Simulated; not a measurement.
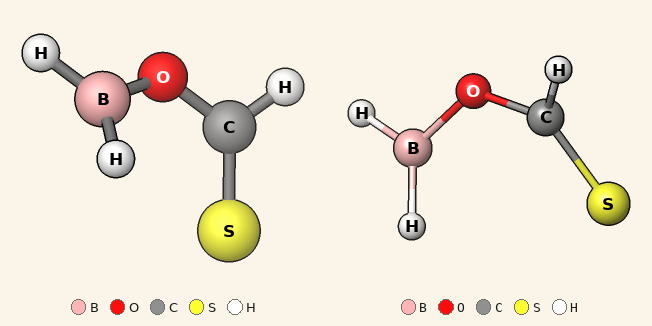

Both panels show the same species.

Computed geometry: PBE0-D4/def2-TZVP optimisation. No frequency run is at hand to confirm it as a minimum.

Description:

The molecule is CH3BOS. The point group is C1. Coordination: 1 B trigonal planar; 1 O bent; 1 C trigonal planar.

Timing: the PBE0-D4/def2-TZVP run behind this (7 atoms in its input) took 25 s on 2 threads of Arm Neoverse V2. The host was shared with other jobs. The program was a development build.
